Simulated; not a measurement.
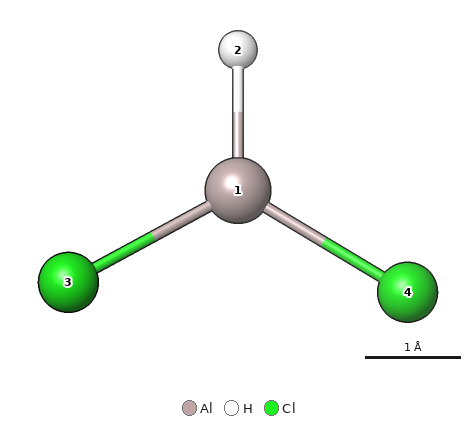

**Figure 1.** The input geometry (ball-and-stick view, seen at a tilt; atoms are numbered from 1 in the order of the input). Sticks mark near contacts.

**Run report: AlHCl$_{2}$, molecular dynamics (part 1 of 6)**

- system: AlHCl$_{2}$
- method: RKS PBE0-D4/def2-SVP

It belongs to a series of runs on one base structure; here: dynamics from the start. Figures and captions count atoms from 1; the log counts them from 0 in places.

## Input file
```yaml
crystal:
  periodic: [false, false, false]
  atoms:
    - { symbol: Al, position_ang: [0.0, 0.0, -0.019795] }
    - { symbol: H, position_ang: [0.0, 0.0, 1.546935] }
    - { symbol: Cl, position_ang: [1.792166, 0.0, -1.09857] }
    - { symbol: Cl, position_ang: [-1.792166, 0.0, -1.09857] }
basis:
  gaussian: { orbitals: def2-SVP }
hamiltonian:
  xc: pbe0
  dispersion: d4
md:
  timestep: 0.25
  n_steps: 250
  ensemble: nve
  temperature: 700.0
  initial_velocities: maxwell_boltzmann
  seed: 239572
```

Launch command:
```bash
dft run input.yaml --threads 1 --pin off --max-ram 2048MiB --backend cpu --events-out ev --progress --plain --runs-dir out
```

## Log
```
Engine: dft, aarch64-unknown-linux-gnu
Functional definition: PBE0
  parameter a = 0.25
  parameter kappa = 0.804
  parameter beta = 0.06672455060314922
  exchange = (1 - a)*pbe_x(kappa = kappa, mu = beta*pi^2/3) + a*exact_x
  correlation = pbe_c(beta = beta)
567 factors; integrals over basis functions are off by at most 2.1e-4 eV
mean field evaluation 1: about -31640.2205 eV, gradient 1.5e1 eV
mean field evaluation 2: about -31640.3199 eV, gradient 1.4e1 eV
mean field evaluation 4: about -31640.8365 eV, gradient 2.5e-1 eV
mean field evaluation 8: about -31640.8389 eV, gradient 4.4e-3 eV
mean field -31640.83893115 eV, -1162.7793837889 hartree, gradient 2.3e-5 eV, S^2 0.000000; 0 other end points of the search recorded, 0 dependent functions left out
the calculation of the forces begins
reference -31640.83895547 eV, -1162.7793846825 hartree; 24, 24 occupied and 35, 35 virtual orbitals, 567 factors
md step     0: t =     0.00 fs  T =   700.0 K  F+E_penalty+E_count = -31640.91564612 eV  E_kin = 0.180964 eV  conserved = -31640.73468212 eV  (23 SCF iters)
these checks for a lower state are left out or cut short: starts, cluster_reference, orbital_swaps, neighbouring_geometries, increment
567 factors; integrals over basis functions are off by at most 2.2e-4 eV
mean field evaluation 16: about -31640.8387 eV, gradient 1.8e-1 eV
mean field -31640.83872551 eV, -1162.7793762316 hartree, gradient 7.0e-6 eV, S^2 0.000000; 0 other end points of the search recorded, 0 dependent functions left out
the calculation of the forces begins
reference -31640.83874983 eV, -1162.7793771255 hartree; 24, 24 occupied and 35, 35 virtual orbitals, 567 factors
md step     1: t =     0.25 fs  T =   699.1 K  F+E_penalty+E_count = -31640.91541677 eV  E_kin = 0.180735 eV  conserved = -31640.73468177 eV  (20 SCF iters)
[... from here on the SCF iterations and repeated set-up lines of each step are left out, up to the last step ...]
md step     2: t =     0.50 fs  T =   696.5 K  F+E_penalty+E_count = -31640.91473750 eV  E_kin = 0.180057 eV  conserved = -31640.73468083 eV  (20 SCF iters)
md step     3: t =     0.75 fs  T =   692.2 K  F+E_penalty+E_count = -31640.91362255 eV  E_kin = 0.178943 eV  conserved = -31640.73467943 eV  (20 SCF iters)
md step     4: t =     1.00 fs  T =   686.3 K  F+E_penalty+E_count = -31640.91209339 eV  E_kin = 0.177416 eV  conserved = -31640.73467761 eV  (20 SCF iters)
md step     5: t =     1.25 fs  T =   678.9 K  F+E_penalty+E_count = -31640.91017809 eV  E_kin = 0.175503 eV  conserved = -31640.73467547 eV  (20 SCF iters)
md step     6: t =     1.50 fs  T =   670.1 K  F+E_penalty+E_count = -31640.90791018 eV  E_kin = 0.173237 eV  conserved = -31640.73467304 eV  (20 SCF iters)
md step     7: t =     1.75 fs  T =   660.1 K  F+E_penalty+E_count = -31640.90532766 eV  E_kin = 0.170657 eV  conserved = -31640.73467045 eV  (17 SCF iters)
md step     8: t =     2.00 fs  T =   649.1 K  F+E_penalty+E_count = -31640.90247178 eV  E_kin = 0.167804 eV  conserved = -31640.73466776 eV  (17 SCF iters)
md step     9: t =     2.25 fs  T =   637.2 K  F+E_penalty+E_count = -31640.89938587 eV  E_kin = 0.164721 eV  conserved = -31640.73466501 eV  (17 SCF iters)
md step    10: t =     2.50 fs  T =   624.5 K  F+E_penalty+E_count = -31640.89611415 eV  E_kin = 0.161452 eV  conserved = -31640.73466228 eV  (17 SCF iters)
md step    11: t =     2.75 fs  T =   611.3 K  F+E_penalty+E_count = -31640.89270065 eV  E_kin = 0.158041 eV  conserved = -31640.73465965 eV  (17 SCF iters)
md step    12: t =     3.00 fs  T =   597.8 K  F+E_penalty+E_count = -31640.88918796 eV  E_kin = 0.154531 eV  conserved = -31640.73465715 eV  (17 SCF iters)
md step    13: t =     3.25 fs  T =   583.9 K  F+E_penalty+E_count = -31640.88561649 eV  E_kin = 0.150962 eV  conserved = -31640.73465484 eV  (17 SCF iters)
md step    14: t =     3.50 fs  T =   570.1 K  F+E_penalty+E_count = -31640.88202341 eV  E_kin = 0.147371 eV  conserved = -31640.73465277 eV  (17 SCF iters)
md step    15: t =     3.75 fs  T =   556.2 K  F+E_penalty+E_count = -31640.87844196 eV  E_kin = 0.143791 eV  conserved = -31640.73465098 eV  (17 SCF iters)
md step    16: t =     4.00 fs  T =   542.5 K  F+E_penalty+E_count = -31640.87490079 eV  E_kin = 0.140251 eV  conserved = -31640.73464952 eV  (17 SCF iters)
md step    17: t =     4.25 fs  T =   529.1 K  F+E_penalty+E_count = -31640.87142347 eV  E_kin = 0.136775 eV  conserved = -31640.73464839 eV  (17 SCF iters)
md step    18: t =     4.50 fs  T =   515.9 K  F+E_penalty+E_count = -31640.86802807 eV  E_kin = 0.133380 eV  conserved = -31640.73464761 eV  (17 SCF iters)
md step    19: t =     4.75 fs  T =   503.2 K  F+E_penalty+E_count = -31640.86472697 eV  E_kin = 0.130080 eV  conserved = -31640.73464720 eV  (17 SCF iters)
md step    20: t =     5.00 fs  T =   490.8 K  F+E_penalty+E_count = -31640.86152675 eV  E_kin = 0.126880 eV  conserved = -31640.73464714 eV  (17 SCF iters)
md step    21: t =     5.25 fs  T =   478.8 K  F+E_penalty+E_count = -31640.85842824 eV  E_kin = 0.123781 eV  conserved = -31640.73464743 eV  (17 SCF iters)
md step    22: t =     5.50 fs  T =   467.2 K  F+E_penalty+E_count = -31640.85542664 eV  E_kin = 0.120779 eV  conserved = -31640.73464798 eV  (17 SCF iters)
md step    23: t =     5.75 fs  T =   455.9 K  F+E_penalty+E_count = -31640.85251221 eV  E_kin = 0.117863 eV  conserved = -31640.73464902 eV  (17 SCF iters)
md step    24: t =     6.00 fs  T =   444.9 K  F+E_penalty+E_count = -31640.84966988 eV  E_kin = 0.115020 eV  conserved = -31640.73465020 eV  (17 SCF iters)
md step    25: t =     6.25 fs  T =   434.1 K  F+E_penalty+E_count = -31640.84688087 eV  E_kin = 0.112229 eV  conserved = -31640.73465160 eV  (22 SCF iters)
md step    26: t =     6.50 fs  T =   423.4 K  F+E_penalty+E_count = -31640.84412282 eV  E_kin = 0.109470 eV  conserved = -31640.73465316 eV  (17 SCF iters)
md step    27: t =     6.75 fs  T =   412.8 K  F+E_penalty+E_count = -31640.84137078 eV  E_kin = 0.106716 eV  conserved = -31640.73465482 eV  (17 SCF iters)
md step    28: t =     7.00 fs  T =   402.1 K  F+E_penalty+E_count = -31640.83859825 eV  E_kin = 0.103942 eV  conserved = -31640.73465654 eV  (17 SCF iters)
md step    29: t =     7.25 fs  T =   391.1 K  F+E_penalty+E_count = -31640.83577808 eV  E_kin = 0.101120 eV  conserved = -31640.73465823 eV  (17 SCF iters)
md step    30: t =     7.50 fs  T =   379.9 K  F+E_penalty+E_count = -31640.83288376 eV  E_kin = 0.098224 eV  conserved = -31640.73465981 eV  (17 SCF iters)
md step    31: t =     7.75 fs  T =   368.4 K  F+E_penalty+E_count = -31640.82989050 eV  E_kin = 0.095229 eV  conserved = -31640.73466122 eV  (17 SCF iters)
md step    32: t =     8.00 fs  T =   356.3 K  F+E_penalty+E_count = -31640.82677645 eV  E_kin = 0.092114 eV  conserved = -31640.73466238 eV  (17 SCF iters)
md step    33: t =     8.25 fs  T =   343.7 K  F+E_penalty+E_count = -31640.82352386 eV  E_kin = 0.088861 eV  conserved = -31640.73466323 eV  (17 SCF iters)
md step    34: t =     8.50 fs  T =   330.6 K  F+E_penalty+E_count = -31640.82012017 eV  E_kin = 0.085456 eV  conserved = -31640.73466369 eV  (17 SCF iters)
md step    35: t =     8.75 fs  T =   316.8 K  F+E_penalty+E_count = -31640.81655888 eV  E_kin = 0.081895 eV  conserved = -31640.73466364 eV  (17 SCF iters)
md step    36: t =     9.00 fs  T =   302.4 K  F+E_penalty+E_count = -31640.81284073 eV  E_kin = 0.078178 eV  conserved = -31640.73466319 eV  (17 SCF iters)
md step    37: t =     9.25 fs  T =   287.4 K  F+E_penalty+E_count = -31640.80897377 eV  E_kin = 0.074312 eV  conserved = -31640.73466226 eV  (17 SCF iters)
md step    38: t =     9.50 fs  T =   272.0 K  F+E_penalty+E_count = -31640.80497425 eV  E_kin = 0.070313 eV  conserved = -31640.73466103 eV  (17 SCF iters)
md step    39: t =     9.75 fs  T =   256.1 K  F+E_penalty+E_count = -31640.80086568 eV  E_kin = 0.066207 eV  conserved = -31640.73465912 eV  (17 SCF iters)
md step    40: t =    10.00 fs  T =   239.9 K  F+E_penalty+E_count = -31640.79667980 eV  E_kin = 0.062023 eV  conserved = -31640.73465676 eV  (17 SCF iters)
md step    41: t =    10.25 fs  T =   223.6 K  F+E_penalty+E_count = -31640.79245511 eV  E_kin = 0.057801 eV  conserved = -31640.73465402 eV  (17 SCF iters)
md step    42: t =    10.50 fs  T =   207.3 K  F+E_penalty+E_count = -31640.78823604 eV  E_kin = 0.053585 eV  conserved = -31640.73465100 eV  (17 SCF iters)
md step    43: t =    10.75 fs  T =   191.2 K  F+E_penalty+E_count = -31640.78407158 eV  E_kin = 0.049424 eV  conserved = -31640.73464777 eV  (17 SCF iters)
md step    44: t =    11.00 fs  T =   175.5 K  F+E_penalty+E_count = -31640.78001373 eV  E_kin = 0.045369 eV  conserved = -31640.73464447 eV  (17 SCF iters)
md step    45: t =    11.25 fs  T =   160.4 K  F+E_penalty+E_count = -31640.77611556 eV  E_kin = 0.041474 eV  conserved = -31640.73464121 eV  (17 SCF iters)
md step    46: t =    11.50 fs  T =   146.2 K  F+E_penalty+E_count = -31640.77242925 eV  E_kin = 0.037791 eV  conserved = -31640.73463813 eV  (17 SCF iters)
md step    47: t =    11.75 fs  T =   132.9 K  F+E_penalty+E_count = -31640.76900398 eV  E_kin = 0.034369 eV  conserved = -31640.73463537 eV  (17 SCF iters)
md step    48: t =    12.00 fs  T =   120.9 K  F+E_penalty+E_count = -31640.76588399 eV  E_kin = 0.031251 eV  conserved = -31640.73463303 eV  (17 SCF iters)
md step    49: t =    12.25 fs  T =   110.1 K  F+E_penalty+E_count = -31640.76310665 eV  E_kin = 0.028475 eV  conserved = -31640.73463121 eV  (17 SCF iters)
md step    50: t =    12.50 fs  T =   100.8 K  F+E_penalty+E_count = -31640.76070094 eV  E_kin = 0.026071 eV  conserved = -31640.73463000 eV  (16 SCF iters)
md step    51: t =    12.75 fs  T =    93.1 K  F+E_penalty+E_count = -31640.75868621 eV  E_kin = 0.024057 eV  conserved = -31640.73462944 eV  (23 SCF iters)
md step    52: t =    13.00 fs  T =    86.8 K  F+E_penalty+E_count = -31640.75707141 eV  E_kin = 0.022442 eV  conserved = -31640.73462955 eV  (16 SCF iters)
md step    53: t =    13.25 fs  T =    82.1 K  F+E_penalty+E_count = -31640.75585476 eV  E_kin = 0.021224 eV  conserved = -31640.73463032 eV  (16 SCF iters)
md step    54: t =    13.50 fs  T =    78.9 K  F+E_penalty+E_count = -31640.75502399 eV  E_kin = 0.020392 eV  conserved = -31640.73463171 eV  (16 SCF iters)
md step    55: t =    13.75 fs  T =    77.1 K  F+E_penalty+E_count = -31640.75455698 eV  E_kin = 0.019923 eV  conserved = -31640.73463364 eV  (16 SCF iters)
md step    56: t =    14.00 fs  T =    76.5 K  F+E_penalty+E_count = -31640.75442295 eV  E_kin = 0.019787 eV  conserved = -31640.73463602 eV  (16 SCF iters)
md step    57: t =    14.25 fs  T =    77.2 K  F+E_penalty+E_count = -31640.75458393 eV  E_kin = 0.019945 eV  conserved = -31640.73463874 eV  (16 SCF iters)
md step    58: t =    14.50 fs  T =    78.7 K  F+E_penalty+E_count = -31640.75499657 eV  E_kin = 0.020355 eV  conserved = -31640.73464166 eV  (16 SCF iters)
md step    59: t =    14.75 fs  T =    81.1 K  F+E_penalty+E_count = -31640.75561414 eV  E_kin = 0.020969 eV  conserved = -31640.73464466 eV  (18 SCF iters)
md step    60: t =    15.00 fs  T =    84.1 K  F+E_penalty+E_count = -31640.75638857 eV  E_kin = 0.021741 eV  conserved = -31640.73464760 eV  (17 SCF iters)
md step    61: t =    15.25 fs  T =    87.5 K  F+E_penalty+E_count = -31640.75727259 eV  E_kin = 0.022622 eV  conserved = -31640.73465046 eV  (17 SCF iters)
md step    62: t =    15.50 fs  T =    91.2 K  F+E_penalty+E_count = -31640.75822124 eV  E_kin = 0.023568 eV  conserved = -31640.73465297 eV  (17 SCF iters)
md step    63: t =    15.75 fs  T =    94.9 K  F+E_penalty+E_count = -31640.75919411 eV  E_kin = 0.024539 eV  conserved = -31640.73465511 eV  (17 SCF iters)
md step    64: t =    16.00 fs  T =    98.6 K  F+E_penalty+E_count = -31640.76015640 eV  E_kin = 0.025500 eV  conserved = -31640.73465682 eV  (17 SCF iters)
md step    65: t =    16.25 fs  T =   102.2 K  F+E_penalty+E_count = -31640.76107984 eV  E_kin = 0.026422 eV  conserved = -31640.73465785 eV  (17 SCF iters)
md step    66: t =    16.50 fs  T =   105.5 K  F+E_penalty+E_count = -31640.76194421 eV  E_kin = 0.027286 eV  conserved = -31640.73465850 eV  (17 SCF iters)
md step    67: t =    16.75 fs  T =   108.6 K  F+E_penalty+E_count = -31640.76273678 eV  E_kin = 0.028078 eV  conserved = -31640.73465875 eV  (17 SCF iters)
md step    68: t =    17.00 fs  T =   111.4 K  F+E_penalty+E_count = -31640.76345276 eV  E_kin = 0.028794 eV  conserved = -31640.73465861 eV  (17 SCF iters)
md step    69: t =    17.25 fs  T =   113.9 K  F+E_penalty+E_count = -31640.76409491 eV  E_kin = 0.029437 eV  conserved = -31640.73465800 eV  (17 SCF iters)
md step    70: t =    17.50 fs  T =   116.1 K  F+E_penalty+E_count = -31640.76467315 eV  E_kin = 0.030016 eV  conserved = -31640.73465694 eV  (17 SCF iters)
md step    71: t =    17.75 fs  T =   118.2 K  F+E_penalty+E_count = -31640.76520383 eV  E_kin = 0.030548 eV  conserved = -31640.73465555 eV  (17 SCF iters)
md step    72: t =    18.00 fs  T =   120.1 K  F+E_penalty+E_count = -31640.76570864 eV  E_kin = 0.031055 eV  conserved = -31640.73465389 eV  (17 SCF iters)
md step    73: t =    18.25 fs  T =   122.1 K  F+E_penalty+E_count = -31640.76621356 eV  E_kin = 0.031562 eV  conserved = -31640.73465204 eV  (17 SCF iters)
md step    74: t =    18.50 fs  T =   124.2 K  F+E_penalty+E_count = -31640.76674772 eV  E_kin = 0.032098 eV  conserved = -31640.73465008 eV  (17 SCF iters)
md step    75: t =    18.75 fs  T =   126.5 K  F+E_penalty+E_count = -31640.76734224 eV  E_kin = 0.032694 eV  conserved = -31640.73464807 eV  (17 SCF iters)
md step    76: t =    19.00 fs  T =   129.1 K  F+E_penalty+E_count = -31640.76802900 eV  E_kin = 0.033383 eV  conserved = -31640.73464609 eV  (17 SCF iters)
md step    77: t =    19.25 fs  T =   132.3 K  F+E_penalty+E_count = -31640.76883953 eV  E_kin = 0.034195 eV  conserved = -31640.73464421 eV  (17 SCF iters)
md step    78: t =    19.50 fs  T =   136.0 K  F+E_penalty+E_count = -31640.76980390 eV  E_kin = 0.035161 eV  conserved = -31640.73464248 eV  (17 SCF iters)
md step    79: t =    19.75 fs  T =   140.4 K  F+E_penalty+E_count = -31640.77094975 eV  E_kin = 0.036309 eV  conserved = -31640.73464097 eV  (23 SCF iters)
md step    80: t =    20.00 fs  T =   145.7 K  F+E_penalty+E_count = -31640.77230140 eV  E_kin = 0.037662 eV  conserved = -31640.73463971 eV  (17 SCF iters)
md step    81: t =    20.25 fs  T =   151.8 K  F+E_penalty+E_count = -31640.77387906 eV  E_kin = 0.039240 eV  conserved = -31640.73463876 eV  (17 SCF iters)
md step    82: t =    20.50 fs  T =   158.8 K  F+E_penalty+E_count = -31640.77569823 eV  E_kin = 0.041060 eV  conserved = -31640.73463813 eV  (17 SCF iters)
md step    83: t =    20.75 fs  T =   166.8 K  F+E_penalty+E_count = -31640.77776913 eV  E_kin = 0.043131 eV  conserved = -31640.73463785 eV  (17 SCF iters)
md step    84: t =    21.00 fs  T =   175.8 K  F+E_penalty+E_count = -31640.78009641 eV  E_kin = 0.045458 eV  conserved = -31640.73463793 eV  (17 SCF iters)
md step    85: t =    21.25 fs  T =   185.8 K  F+E_penalty+E_count = -31640.78267885 eV  E_kin = 0.048040 eV  conserved = -31640.73463839 eV  (17 SCF iters)
md step    86: t =    21.50 fs  T =   196.8 K  F+E_penalty+E_count = -31640.78550933 eV  E_kin = 0.050870 eV  conserved = -31640.73463921 eV  (17 SCF iters)
md step    87: t =    21.75 fs  T =   208.6 K  F+E_penalty+E_count = -31640.78857481 eV  E_kin = 0.053934 eV  conserved = -31640.73464038 eV  (17 SCF iters)
md step    88: t =    22.00 fs  T =   221.3 K  F+E_penalty+E_count = -31640.79185660 eV  E_kin = 0.057215 eV  conserved = -31640.73464189 eV  (17 SCF iters)
md step    89: t =    22.25 fs  T =   234.7 K  F+E_penalty+E_count = -31640.79533067 eV  E_kin = 0.060687 eV  conserved = -31640.73464371 eV  (17 SCF iters)
md step    90: t =    22.50 fs  T =   248.8 K  F+E_penalty+E_count = -31640.79896806 eV  E_kin = 0.064322 eV  conserved = -31640.73464580 eV  (17 SCF iters)
md step    91: t =    22.75 fs  T =   263.4 K  F+E_penalty+E_count = -31640.80273555 eV  E_kin = 0.068087 eV  conserved = -31640.73464812 eV  (17 SCF iters)
md step    92: t =    23.00 fs  T =   278.3 K  F+E_penalty+E_count = -31640.80659633 eV  E_kin = 0.071946 eV  conserved = -31640.73465061 eV  (17 SCF iters)
md step    93: t =    23.25 fs  T =   293.4 K  F+E_penalty+E_count = -31640.81051090 eV  E_kin = 0.075858 eV  conserved = -31640.73465321 eV  (17 SCF iters)
md step    94: t =    23.50 fs  T =   308.6 K  F+E_penalty+E_count = -31640.81443794 eV  E_kin = 0.079782 eV  conserved = -31640.73465587 eV  (17 SCF iters)
md step    95: t =    23.75 fs  T =   323.7 K  F+E_penalty+E_count = -31640.81833543 eV  E_kin = 0.083677 eV  conserved = -31640.73465851 eV  (17 SCF iters)
md step    96: t =    24.00 fs  T =   338.5 K  F+E_penalty+E_count = -31640.82216168 eV  E_kin = 0.087501 eV  conserved = -31640.73466107 eV  (17 SCF iters)
md step    97: t =    24.25 fs  T =   352.8 K  F+E_penalty+E_count = -31640.82587653 eV  E_kin = 0.091213 eV  conserved = -31640.73466346 eV  (17 SCF iters)
md step    98: t =    24.50 fs  T =   366.6 K  F+E_penalty+E_count = -31640.82944249 eV  E_kin = 0.094777 eV  conserved = -31640.73466563 eV  (17 SCF iters)
md step    99: t =    24.75 fs  T =   379.7 K  F+E_penalty+E_count = -31640.83282588 eV  E_kin = 0.098158 eV  conserved = -31640.73466749 eV  (17 SCF iters)
md step   100: t =    25.00 fs  T =   392.0 K  F+E_penalty+E_count = -31640.83599797 eV  E_kin = 0.101329 eV  conserved = -31640.73466898 eV  (17 SCF iters)
md step   101: t =    25.25 fs  T =   403.3 K  F+E_penalty+E_count = -31640.83893585 eV  E_kin = 0.104266 eV  conserved = -31640.73467005 eV  (17 SCF iters)
md step   102: t =    25.50 fs  T =   413.7 K  F+E_penalty+E_count = -31640.84162334 eV  E_kin = 0.106953 eV  conserved = -31640.73467058 eV  (17 SCF iters)
md step   103: t =    25.75 fs  T =   423.1 K  F+E_penalty+E_count = -31640.84405179 eV  E_kin = 0.109381 eV  conserved = -31640.73467073 eV  (17 SCF iters)
md step   104: t =    26.00 fs  T =   431.5 K  F+E_penalty+E_count = -31640.84622003 eV  E_kin = 0.111550 eV  conserved = -31640.73467037 eV  (17 SCF iters)
md step   105: t =    26.25 fs  T =   438.9 K  F+E_penalty+E_count = -31640.84813509 eV  E_kin = 0.113465 eV  conserved = -31640.73466974 eV  (17 SCF iters)
md step   106: t =    26.50 fs  T =   445.4 K  F+E_penalty+E_count = -31640.84981100 eV  E_kin = 0.115143 eV  conserved = -31640.73466845 eV  (17 SCF iters)
md step   107: t =    26.75 fs  T =   451.0 K  F+E_penalty+E_count = -31640.85126942 eV  E_kin = 0.116603 eV  conserved = -31640.73466663 eV  (23 SCF iters)
md step   108: t =    27.00 fs  T =   456.0 K  F+E_penalty+E_count = -31640.85253850 eV  E_kin = 0.117874 eV  conserved = -31640.73466461 eV  (17 SCF iters)
md step   109: t =    27.25 fs  T =   460.3 K  F+E_penalty+E_count = -31640.85365111 eV  E_kin = 0.118989 eV  conserved = -31640.73466236 eV  (17 SCF iters)
md step   110: t =    27.50 fs  T =   464.1 K  F+E_penalty+E_count = -31640.85464396 eV  E_kin = 0.119984 eV  conserved = -31640.73465997 eV  (17 SCF iters)
md step   111: t =    27.75 fs  T =   467.7 K  F+E_penalty+E_count = -31640.85555577 eV  E_kin = 0.120898 eV  conserved = -31640.73465757 eV  (17 SCF iters)
md step   112: t =    28.00 fs  T =   471.0 K  F+E_penalty+E_count = -31640.85642550 eV  E_kin = 0.121770 eV  conserved = -31640.73465527 eV  (17 SCF iters)
md step   113: t =    28.25 fs  T =   474.4 K  F+E_penalty+E_count = -31640.85729039 eV  E_kin = 0.122637 eV  conserved = -31640.73465319 eV  (17 SCF iters)
md step   114: t =    28.50 fs  T =   477.8 K  F+E_penalty+E_count = -31640.85818420 eV  E_kin = 0.123533 eV  conserved = -31640.73465145 eV  (17 SCF iters)
md step   115: t =    28.75 fs  T =   481.5 K  F+E_penalty+E_count = -31640.85913552 eV  E_kin = 0.124485 eV  conserved = -31640.73465026 eV  (17 SCF iters)
md step   116: t =    29.00 fs  T =   485.5 K  F+E_penalty+E_count = -31640.86016580 eV  E_kin = 0.125516 eV  conserved = -31640.73464945 eV  (17 SCF iters)
md step   117: t =    29.25 fs  T =   489.9 K  F+E_penalty+E_count = -31640.86128896 eV  E_kin = 0.126640 eV  conserved = -31640.73464919 eV  (17 SCF iters)
md step   118: t =    29.50 fs  T =   494.6 K  F+E_penalty+E_count = -31640.86251005 eV  E_kin = 0.127860 eV  conserved = -31640.73464955 eV  (17 SCF iters)
md step   119: t =    29.75 fs  T =   499.7 K  F+E_penalty+E_count = -31640.86382490 eV  E_kin = 0.129174 eV  conserved = -31640.73465044 eV  (17 SCF iters)
md step   120: t =    30.00 fs  T =   505.1 K  F+E_penalty+E_count = -31640.86522042 eV  E_kin = 0.130569 eV  conserved = -31640.73465185 eV  (18 SCF iters)
md step   121: t =    30.25 fs  T =   510.7 K  F+E_penalty+E_count = -31640.86667506 eV  E_kin = 0.132021 eV  conserved = -31640.73465378 eV  (17 SCF iters)
md step   122: t =    30.50 fs  T =   516.4 K  F+E_penalty+E_count = -31640.86815959 eV  E_kin = 0.133504 eV  conserved = -31640.73465601 eV  (17 SCF iters)
```

Time and hardware: the PBE0-D4/def2-SVP dynamics run behind this (4 atoms in its input) took 4.4 min on one thread of Arm Neoverse V2, with a peak memory of 0.11 GiB. The host was shared, so the time is rough. The program was a development build.
